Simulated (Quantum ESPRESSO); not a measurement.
**Core-hole calculation of the K K edge in K (Im-3m)**

What does one-electron theory with a core hole give for the K K edge of K (Im-3m)?

Method: X-ray absorption near-edge structure, plane-wave PAW PBEsol, one-electron final states by a Lanczos continued fraction, in Quantum ESPRESSO 7.5.

The database entry behind the starting cell lists a temperature near 5 K, so it need not match the best structure at ambient conditions.

## (1) Starting point

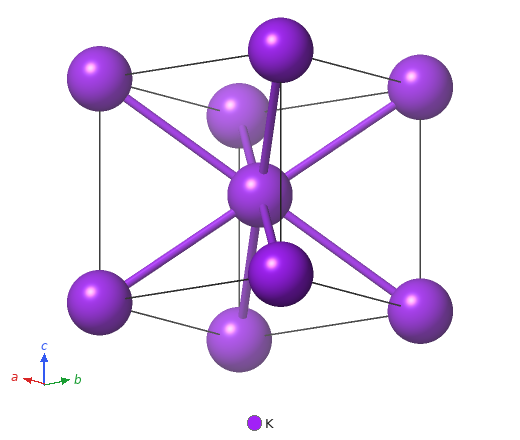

The cell as given, from a free direction (potassium purple). This picture shows the conventional cell, with its axes. Some periodic images of atoms are drawn too.

## (2) Ground state of the crystal

A plain self-consistent run shows whether there is a gap, which decides the set-up of the core-hole run.

The PAW data sets are made with ld1.x, with reconstruction data.

Input file scf.in:

```
&control
   calculation='scf', prefix='x', pseudo_dir='../pp', outdir='tmp', tprnfor=.true.
/
&system
   ibrav=0, nat=1, ntyp=1, nbnd=9
   ecutwfc=45, ecutrho=310
   occupations='smearing', smearing='mv', degauss=0.015
/
&electrons
   conv_thr=1.0e-08, electron_maxstep=120
   mixing_beta=0.5
/
ATOMIC_SPECIES
K3 1.0 K.pbesol-spn-kjpaw.UPF
CELL_PARAMETERS angstrom
  -2.61250000 2.61250000 2.61250000
  2.61250000 -2.61250000 2.61250000
  2.61250000 2.61250000 -2.61250000
ATOMIC_POSITIONS crystal
K3   0.00000000 0.00000000 0.00000000
K_POINTS automatic
7 7 7 0 0 0
```

Run with:

```bash
> OMP_NUM_THREADS=1 mpirun --oversubscribe --bind-to none -np 4 pw.x -nk 4 -in scf.in > scf.out
```

Output:

```text
     [... banner and references ...]
using ibrav=0 with symmetry is DISCOURAGED, use correct ibrav instead

     G-vector sticks info
     --------------------

     Using Slab Decomposition

     bravais-lattice index     =            0
     lattice parameter (alat)  =       8.5510  a.u.
     unit-cell volume          =     481.3107 (a.u.)^3
     number of atoms/cell      =            1
     number of atomic types    =            1
     number of electrons       =         9.00
     number of Kohn-Sham states=            9
     kinetic-energy cutoff     =      45.0000  Ry
     charge density cutoff     =     310.0000  Ry
     scf convergence threshold =      1.0E-08
     mixing beta               =       0.5000
     number of iterations used =            8  plain     mixing
     Exchange-correlation= SLA  PW   PSX  PSC
                           (   1   4  10   8   0   0   0)

     celldm(1)=   8.550978  celldm(2)=   0.000000  celldm(3)=   0.000000
     celldm(4)=   0.000000  celldm(5)=   0.000000  celldm(6)=   0.000000

     crystal axes: (cart. coord. in units of alat)
               a(1) = (  -0.577350   0.577350   0.577350 )
               a(2) = (   0.577350  -0.577350   0.577350 )
               a(3) = (   0.577350   0.577350  -0.577350 )

     reciprocal axes: (cart. coord. in units 2 pi/alat)
               b(1) = ( -0.000000  0.866025  0.866025 )
               b(2) = (  0.866025 -0.000000  0.866025 )
               b(3) = (  0.866025  0.866025  0.000000 )

     ../pp/K.pbesol-spn-kjpaw.UPF
     Pseudo is Projector augmented-wave + core cor, Zval =  9.0
     Shape of augmentation charge: PSQ
     Using radial grid of 1165 points,  6 beta functions with:
                l(1) =   0
                l(2) =   0
                l(3) =   1
                l(4) =   1
                l(5) =   2
                l(6) =   2
     Q(r) pseudized with 0 coefficients

     atomic species   valence    mass     pseudopotential
     K3                9.00     1.00000     K ( 1.00)

     48 Sym. Ops., with inversion, found

   Cartesian axes

     site n.     atom                  positions (alat units)
         1        K3     tau(   1) = (   0.0000000   0.0000000   0.0000000  )

     number of k points=    20  Marzari-Vanderbilt smearing, width (Ry)=  0.0150
                       cart. coord. in units 2pi/alat
        k(    1) = (   0.0000000   0.0000000   0.0000000), wk =   0.0058309
        k(    2) = (   0.1237179   0.1237179   0.0000000), wk =   0.0699708
        k(    3) = (   0.2474358   0.2474358   0.0000000), wk =   0.0699708
        k(    4) = (   0.3711537   0.3711537   0.0000000), wk =   0.0699708
        k(    5) = (   0.2474358   0.1237179   0.1237179), wk =   0.1399417
[...]
k(   18) = (  -0.0000000  -0.1237179   0.6185896), wk =   0.1399417
        k(   19) = (  -0.7423075  -0.1237179  -0.1237179), wk =   0.0466472
        k(   20) = (  -0.0000000  -0.0000000   0.7423075), wk =   0.0349854

     Dense  grid:    44115 G-vectors     FFT dimensions: (  48,  48,  48)

     Smooth grid:    19477 G-vectors     FFT dimensions: (  40,  40,  40)

     Initial potential from superposition of free atoms

     starting charge       8.9814, renormalised to       9.0000
     Starting wfcs are    8 randomized atomic wfcs +    1 random wfcs
     Checking if some PAW data can be deallocated...

     per-process dynamical memory:    35.4 Mb

     Self-consistent Calculation

     iteration #  1     ecut=    45.00 Ry     beta= 0.50
     Davidson diagonalization with overlap
     ethr =  1.00E-02,  avg # of iterations =  7.2

     Threshold (ethr) on eigenvalues was too large:
     Diagonalizing with lowered threshold

     Davidson diagonalization with overlap
     ethr =  1.48E-05,  avg # of iterations =  9.8

     total energy              =    -111.37452707 Ry
     estimated scf accuracy    <       0.00133058 Ry

     iteration #  2     ecut=    45.00 Ry     beta= 0.50
     Davidson diagonalization with overlap
     ethr =  1.48E-05,  avg # of iterations =  1.8

     total energy              =    -111.37464112 Ry
     estimated scf accuracy    <       0.00016808 Ry

     iteration #  3     ecut=    45.00 Ry     beta= 0.50
     Davidson diagonalization with overlap
     ethr =  1.87E-06,  avg # of iterations =  4.1

     total energy              =    -111.37465161 Ry
     estimated scf accuracy    <       0.00001898 Ry

     iteration #  4     ecut=    45.00 Ry     beta= 0.50
     Davidson diagonalization with overlap
     ethr =  2.11E-07,  avg # of iterations =  1.8

     total energy              =    -111.37465264 Ry
     estimated scf accuracy    <       0.00000008 Ry

     iteration #  5     ecut=    45.00 Ry     beta= 0.50
     Davidson diagonalization with overlap
     ethr =  8.74E-10,  avg # of iterations =  3.5

     total energy              =    -111.37465263 Ry
     estimated scf accuracy    <       0.00000025 Ry

     iteration #  6     ecut=    45.00 Ry     beta= 0.50
     Davidson diagonalization with overlap
     ethr =  8.74E-10,  avg # of iterations =  2.0

     End of self-consistent calculation

          k = 0.0000 0.0000 0.0000 (  2491 PWs)   bands (ev):

   -30.0973 -13.6066 -13.6066 -13.6066  -0.3256   6.1945   6.1945   6.1945
     7.1209

          k = 0.1237 0.1237 0.0000 (  2447 PWs)   bands (ev):

   -30.0963 -13.6212 -13.6114 -13.6065  -0.0672   5.7417   5.8963   6.4013
     6.8741

          k = 0.2474 0.2474 0.0000 (  2457 PWs)   bands (ev):

   -30.0942 -13.6537 -13.6223 -13.6065   0.6724   4.4990   5.3986   6.9671
     7.0039

          k = 0.3712 0.3712 0.0000 (  2435 PWs)   bands (ev):

   -30.0925 -13.6793 -13.6309 -13.6064   1.7841   3.1399   5.0910   6.8563
     7.4416

          k = 0.2474 0.1237 0.1237 (  2451 PWs)   bands (ev):

   -30.0948 -13.6434 -13.6171 -13.6100   0.4325   5.0357   5.3373   6.7301
     6.7349

[...]
k = 0.2474 0.2474 0.2474 (  2442 PWs)   bands (ev):

[...]
k = 0.3712 0.3712 0.2474 (  2439 PWs)   bands (ev):

[...]
k =-0.0000-0.0000 0.2474 (  2439 PWs)   bands (ev):

[...]
k = 0.4949 0.3712 0.3712 (  2439 PWs)   bands (ev):

[...]
k =-0.0000-0.1237 0.3712 (  2463 PWs)   bands (ev):

[...]
k =-0.0000-0.2474 0.4949 (  2457 PWs)   bands (ev):

[...]
k = 0.1237-0.1237 0.4949 (  2453 PWs)   bands (ev):

[...]
k =-0.7423-0.2474-0.2474 (  2463 PWs)   bands (ev):

[...]
k =-0.0000-0.0000 0.4949 (  2454 PWs)   bands (ev):

[...]
k =-0.0000-0.1237 0.6186 (  2470 PWs)   bands (ev):

   -30.0903 -13.6672 -13.6489 -13.6408   2.5636   3.6351   5.1008   5.2942
     6.3426

          k =-0.7423-0.1237-0.1237 (  2466 PWs)   bands (ev):

   -30.0896 -13.6626 -13.6626 -13.6433   3.3222   3.3222   4.4398   5.9510
     5.9510

          k =-0.0000-0.0000 0.7423 (  2462 PWs)   bands (ev):

   -30.0889 -13.6612 -13.6587 -13.6587   3.2353   3.6393   5.3907   5.3907
     5.4094

     the Fermi energy is     1.8873 ev

!    total energy              =    -111.37465266 Ry
     total all-electron energy =     -1202.650017 Ry
     estimated scf accuracy    <          4.7E-09 Ry
     smearing contrib. (-TS)   =      -0.00032480 Ry
     internal energy E=F+TS    =    -111.37432786 Ry

     The total energy is F=E-TS. E is the sum of the following terms:
     one-electron contribution =     -35.45447064 Ry
     hartree contribution      =      18.87663885 Ry
     xc contribution           =     -11.04015728 Ry
     ewald contribution        =     -29.85449798 Ry
     one-center paw contrib.   =     -53.90184081 Ry

     convergence has been achieved in   6 iterations

     Forces acting on atoms (cartesian axes, Ry/au):

     atom    1 type  1   force =     0.00000000    0.00000000    0.00000000

     Total force =     0.000000     Total SCF correction =     0.000000

     XML data file, charge density, pseudopotentials, collected wavefunctions

=------------------------------------------------------------------------------=
   JOB DONE.
=------------------------------------------------------------------------------=
```

Wall time 3 s (4 MPI ranks of Arm Neoverse V2, shared host); peak memory 0.09 GiB; 12 s of CPU time.

Absorbing atoms carry a label of their own (element plus a letter or digit), as the spectrum program needs them as separate species.

The mesh shows no gap, so the system is treated as a metal and the core electron is put at the Fermi level (neutral cell).

## (3) Spectrum without a core hole, K atom 1

Without a hole the spectrum is the empty density of states of the right symmetry on the absorber, weighted by matrix elements. It needs only the small cell and serves as the baseline.

The absorber has 8 K at 4.52 Å and 6 K at 5.22 Å (cube and octahedron, as in bcc, site symmetry m-3m).

Input file xspectra.in:

```
&input_xspectra
   calculation='xanes_dipole', edge='K'
   prefix='x', outdir='tmp', xiabs=1, xe0=1.8873
   xonly_plot=.false., x_save_file='xanes.sav'
   xniter=3000, xcheck_conv=20, xerror=0.005
   xcoordcrys=.false., xepsilon(1)=1, xepsilon(2)=0, xepsilon(3)=0
/
&plot
   xnepoint=413, xemin=-10, xemax=45, terminator=.true., cut_occ_states=.true.
   xgamma=0.4
/
&pseudos
   filecore='../K.wfc'
/
&cut_occ
   cut_desmooth=0.1, cut_stepl=0.05, cut_stepu=0.05, cut_ierror=1e-5
/
8 8 8 0 0 0
```

Run with:

```bash
> OMP_NUM_THREADS=1 mpirun --oversubscribe --bind-to none -np 4 xspectra.x -nk 4 -in xspectra.in > xspectra.out
```

Output:

```text
     [... banner and references ...]
Reading input_file

     calculation: xanes_dipole

     xepsilon  [cartesian coordinates]:   1.000000   0.000000   0.000000

     xonly_plot: FALSE
        => complete calculation: Lanczos + spectrum plot

     filecore (core-wavefunction file): ../K.wfc

     main plot parameters:
        cut_occ_states: TRUE
        gamma_mode:  constant
        -> using xgamma [eV]:  0.40
        xemin [eV]: -10.00
        xemax [eV]:  45.00
        xnepoint:  413
        xe0 [eV]:   1.887300 (energy zero read in input file)

[...]
Results of STEP 1 successfully written in x_save_file
     x_save_file name:
     ->  xanes.sav
     x_save_file version:  2

     ... End STEP 1 ...

     ... Begin STEP 2 ...

     The spectrum is calculated using the following parameters:
        xe0 [eV]:    1.8873
        the occupied states are elimintate from the spectrum
        xemin [eV]: -10.00
        xemax [eV]:  45.00
        xnepoint:  413
        constant broadening parameter [eV]:    0.400
        Core level energy [eV]:  -3608.
         (from electron binding energy of neutral atoms in X-ray data booklet)

     Cross-section successfully written in xanes.dat

     ... End STEP 2 ...

                                END JOB XSpectra
```

Run time: 48 s. Hardware: 4 MPI ranks; peak memory 0.08 GiB.

The K K spectrum, K atom 1, no core hole (energy from the energy zero of the input (xe0, at the border of filled and empty states); intensity scaled to a mean of 1 over the first 20 eV; the points at xe0, where the cut of filled states can leave a spike, are interpolated):

```tsv
E (eV)	intensity
-2.0	0.05
-0.5	0.16
1.0	0.76
2.5	0.60
4.0	0.60
5.5	0.72
7.0	1.64
8.5	1.06
10.0	0.91
11.5	0.99
13.0	1.17
14.5	0.96
16.0	0.97
17.5	1.16
19.0	1.49
20.5	1.16
22.0	0.96
23.5	0.91
25.0	1.04
26.5	1.12
28.0	1.01
29.5	0.74
31.0	1.06
```

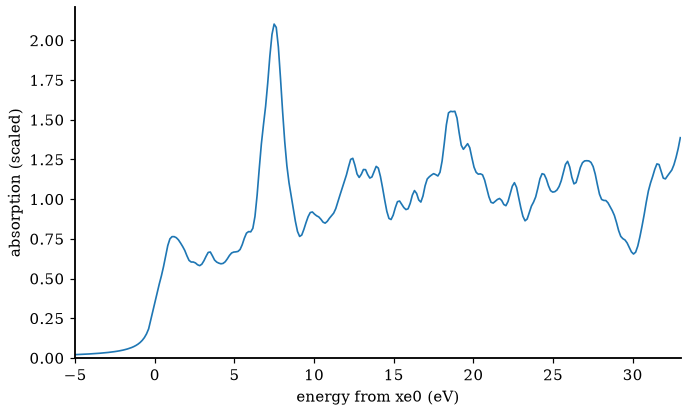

The K K edge, K atom 1, no core hole: main maxima at 7.5, 18.8 and 19.6 eV.

Main maxima below 30 eV (height): 1.2 eV (0.76), 7.5 eV (2.10), 12.4 eV (1.26), 18.8 eV (1.55), 19.6 eV (1.35), 25.9 eV (1.24) and 27.1 eV (1.24). A K edge sees empty p states on the absorber.

## (4) Another broadening

The final state's lifetime shortens with energy, so measured features broaden above the edge; the saved Lanczos coefficients are redrawn with a width that grows.

Input file xspectra_plot.in:

```
&input_xspectra
   calculation='xanes_dipole', edge='K'
   prefix='x', outdir='tmp', xiabs=1, xe0=1.8873
   xonly_plot=.true., x_save_file='xanes.sav'
   xniter=3000, xcheck_conv=20, xerror=0.005
   xcoordcrys=.false., xepsilon(1)=1, xepsilon(2)=0, xepsilon(3)=0
/
&plot
   xnepoint=413, xemin=-10, xemax=45, terminator=.true., cut_occ_states=.true.
   gamma_mode='variable', gamma_energy(1)=4, gamma_energy(2)=25, gamma_value(1)=0.37, gamma_value(2)=2.5
/
&pseudos
   filecore='../K.wfc'
/
&cut_occ
   cut_desmooth=0.1, cut_stepl=0.05, cut_stepu=0.05, cut_ierror=1e-5
/
8 8 8 0 0 0
```

Run with:

```bash
> OMP_NUM_THREADS=1 xspectra.x -in xspectra_plot.in > xspectra_plot.out
```

Output:

```text
     [... banner and references ...]
Reading input_file
     -------------------------------------------------------------------------

     calculation: xanes_dipole

     xonly_plot: TRUE
        => only the spectrum plot

     main plot parameters:
        cut_occ_states: TRUE
        gamma_mode:  variable
        -> first, constant up to point ( 4.00, 0.37) [eV]
        -> then, linear up to point (25.00, 2.50) [eV]
        -> finally, constant up to xemax
        xemin [eV]: -10.00
        xemax [eV]:  45.00
        xnepoint:  413
[...]
xemin [eV]: -10.00
        xemax [eV]:  45.00
        xnepoint:  413
        energy-dependent broadening parameter:
         -> first, constant up to point ( 4.00, 0.37) [eV]
         -> then, linear up to point (25.00, 2.50) [eV]
         -> finally, constant up to xemax
        Core level energy [eV]:  -3608.
         (from electron binding energy of neutral atoms in X-ray data booklet)

     Cross-section successfully written in xanes.dat

     -------------------------------------------------------------------------
                                END JOB XSpectra
     -------------------------------------------------------------------------
[key lines of the parts left out:]
Fermi level [eV]:   2.2146
```

The job ended after 5 s (1 MPI rank; peak memory 0.06 GiB).

With a Lorentzian half width 0.37 eV up to 4 eV, rising linearly to 2.5 eV at 25 eV, the maxima are 1.1 eV (0.81), 3.5 eV (0.70), 7.5 eV (1.71), 12.8 eV (1.12) and 18.7 eV (1.21).

## (5) Supercell without a hole, the energy reference

The photon energy needs a difference of total energies, so the cell and mesh of the coming hole run are first run without a hole.

Input file scf.in:

```
&control
   calculation='scf', prefix='x', pseudo_dir='../pp', outdir='tmp', tprnfor=.true.
/
&system
   ibrav=0, nat=4, ntyp=1, nbnd=22
   ecutwfc=45, ecutrho=310
   occupations='smearing', smearing='mv', degauss=0.015
/
&electrons
   conv_thr=4.0e-08, electron_maxstep=120
   mixing_beta=0.5
/
ATOMIC_SPECIES
K 1.0 K.pbesol-spn-kjpaw.UPF
CELL_PARAMETERS angstrom
  5.22500000 -5.22500000 0.00000000
  5.22500000 0.00000000 -5.22500000
  5.22500000 0.00000000 5.22500000
ATOMIC_POSITIONS crystal
K    0.00000000 0.00000000 0.00000000
K    0.00000000 0.50000000 0.50000000
K    0.50000000 0.75000000 0.25000000
K    0.50000000 0.25000000 0.75000000
K_POINTS automatic
5 5 5 0 0 0
```

Run with:

```bash
> OMP_NUM_THREADS=1 mpirun --oversubscribe --bind-to none -np 4 pw.x -nk 4 -in scf.in > scf.out
```

Output:

```text
     [... banner and references ...]
[banner, memory and clock lines left out]
Found identity + (  0.0000 -0.5000 -0.5000) symmetry
     This is a supercell, fractional translations are disabled
     using ibrav=0 with symmetry is DISCOURAGED, use correct ibrav instead

     G-vector sticks info

     bravais-lattice index     =            0
     lattice parameter (alat)  =      13.9637  a.u.
     unit-cell volume          =    1925.2427 (a.u.)^3
[...]
convergence has been achieved in   6 iterations

     Forces acting on atoms (cartesian axes, Ry/au):

     atom    1 type  1   force =    -0.00000000    0.00000000    0.00000000
     atom    2 type  1   force =     0.00000000    0.00000000    0.00000000
     atom    3 type  1   force =     0.00000000    0.00000000   -0.00000000
     atom    4 type  1   force =    -0.00000000   -0.00000000   -0.00000000

     Total force =     0.000000     Total SCF correction =     0.000000

     XML data file, charge density, pseudopotentials, collected wavefunctions
[key lines of the parts left out:]
!    total energy              =    -445.49658238 Ry
the Fermi energy is     1.8485 ev
```

The job ended after 13 s (4 MPI ranks; peak memory 0.28 GiB; 50 s of CPU time).

Reference energy: -65451.521 eV with the cores included.

(Continued in part 2 of 3.)

[Banner, clock and machine lines of the logs are left out without a mark of their own.]

[Logs are printed without paths, hosts, clocks, repeated set-up lines and the standing remarks that a program may print on its own settings, such as how far it seeks lower states.]

[Hosts, paths, dates, database ids (printed as entryN), source tags and the programs' standing remarks are cut or masked in the printed files.]

[Lists of maxima count a maximum above −3 eV only where it reaches 4 % of the highest in the window and stands out from its surroundings by 2 % of it (1.5 % where it reaches 55 %); shoulders and weaker maxima are passed over, and of the rest the first, up to two pre-edge ones and the few strongest are named.]
